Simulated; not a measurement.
## Run report: Es⁺, atomic calculation

- system: Es⁺ (Z = 99, 98 electrons) in the configuration [Rn] 5f11 7p1 (5f5/2: 6, 5f7/2: 5, 7p1/2: 1).
- method: Dirac Kohn-Sham, B86b exchange with PBE correlation, spin-unpolarised, spherical densities, finite nucleus (the in-house radial solver)

### Input file
```
Z 99
configuration [Rn] 5f11 7p1 7s0 6d0
relativity Dirac
functional b86_mgc,pbe
spin unpolarised
j_filling energy
nucleus finite rms 5.8505 fm
c 137.035999084
```

Energies in input and log are in hartree, lengths in bohr (the nuclear radius in fm).

### Log
```
1s1/2   1   2.0000       -5093.61200044
2s1/2   1   2.0000        -979.05763985
2p1/2   1   2.0000        -947.92951947
2p3/2   1   4.0000        -743.97898731
3s1/2   1   2.0000        -252.97467763
3p1/2   1   2.0000        -238.42417338
3p3/2   1   4.0000        -190.53481357
3d3/2   1   4.0000        -167.55227910
3d5/2   1   6.0000        -158.27910440
4s1/2   1   2.0000         -67.28002921
4p1/2   1   2.0000         -60.50525886
4p3/2   1   4.0000         -47.56636713
4d3/2   1   4.0000         -36.83845832
4d5/2   1   6.0000         -34.52819442
4f5/2   1   6.0000         -20.39419859
4f7/2   1   8.0000         -19.75674519
5s1/2   1   2.0000         -15.56884213
5p1/2   1   2.0000         -12.78377387
5p3/2   1   4.0000          -9.46804310
5d3/2   1   4.0000          -5.38406108
5d5/2   1   6.0000          -4.89260112
5f5/2   1   6.0000          -0.48305707
5f7/2   1   5.0000          -0.41757443
6s1/2   1   2.0000          -2.40402112
6p1/2   1   2.0000          -1.58268512
6p3/2   1   4.0000          -1.07730479
7p1/2   1   1.0000          -0.24291460
7p3/2   1   0.0000          -0.20169691
7s1/2   1   0.0000          -0.37359042
6d3/2   1   0.0000          -0.27962951
6d5/2   1   0.0000          -0.25617706
Etot -33971.310841910265
Ekin 43415.79692851944
Encl -89350.4570800208
Eh 12515.2039945469
Exc -551.8546849558072
err 1.6988871498345855e-08
it 16
```

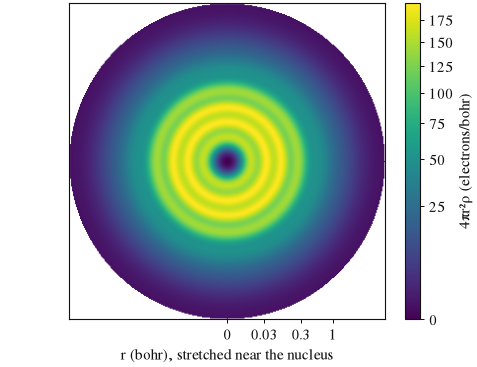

Fig. 1: The radial density 4πr²ρ as a disc about the nucleus, with the radius drawn as r to the power 0.3. There are 4 maxima, at r = 0.00759, 0.0376, 0.106 and 0.259 bohr, parted by minima at 0.0162, 0.0664 and 0.186 bohr, inside which lie 2.1, 10.8 and 30.3 electrons. The configuration has 7 principal shells, so not every shell has a maximum of its own.

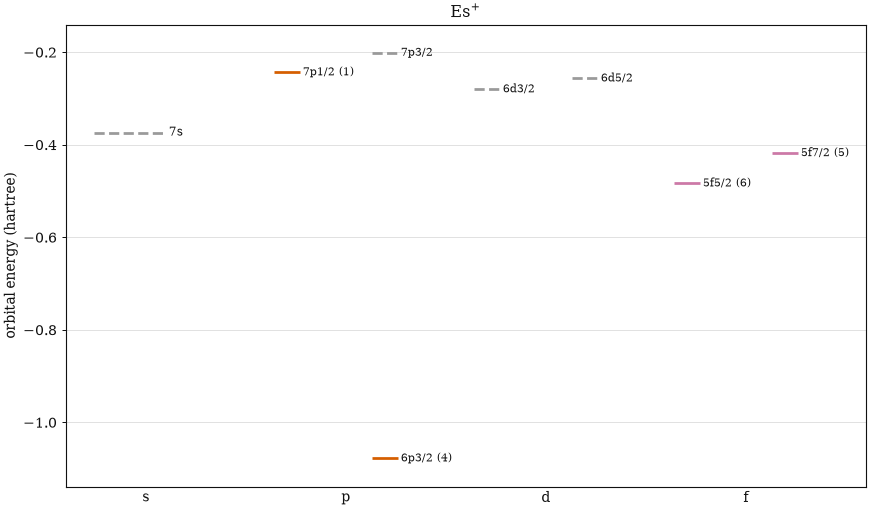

Fig. 2: The outer levels are drawn by angular momentum (occupations in brackets, the lower j at the left of each column, empty levels dashed). The highest occupied level is 7p1/2 at −0.243 hartree. From the top down the occupied levels run 7p1/2 (−0.243 hartree), 5f7/2 (−0.418 hartree), 5f5/2 (−0.483 hartree), 6p3/2 (−1.08 hartree). The lowest empty level drawn is 7s at −0.374 hartree, below the highest occupied one, so this filling isn't the aufbau one. Spin-orbit splittings: 7p 0.0412 hartree, 6d 0.0235 hartree, 5f 0.0655 hartree. The order isn't aufbau: the empty 7s, 6d3/2 and 6d5/2 levels lie under the highest occupied one.

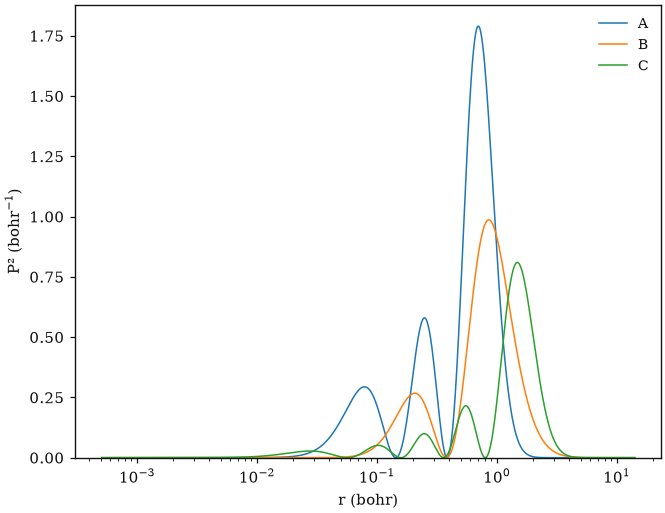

Fig. 3: The radial probability densities P² (large components) of 5f7/2, 5d5/2 and 6p3/2. A is 5d5/2; B is 5f7/2; C is 6p3/2. 5d5/2: outer maximum at 0.702 bohr, ⟨r⟩ = 0.771 bohr, 2 nodes, eigenvalue −133.1 eV; 5f7/2: outer maximum at 0.858 bohr, ⟨r⟩ = 1.18 bohr, 1 node, eigenvalue −11.4 eV; 6p3/2: outer maximum at 1.48 bohr, ⟨r⟩ = 1.71 bohr, 4 nodes, eigenvalue −29.3 eV.

### Results in brief

```
                       quantity                      value
                        outcome                  converged
                   total energy        −33971.3108 hartree
                 kinetic energy         43415.7969 hartree
        electron–nucleus energy        −89350.4571 hartree
                 Hartree energy         12515.2040 hartree
    exchange–correlation energy        −551.854685 hartree
radius at density 0.001 e/bohr³                  4.63 bohr
                 SCF iterations                         16
                       hardware  1 CPU thread, shared host
```

Run time: the run behind this took 0.3 s of wall time on one thread (processor not recorded).
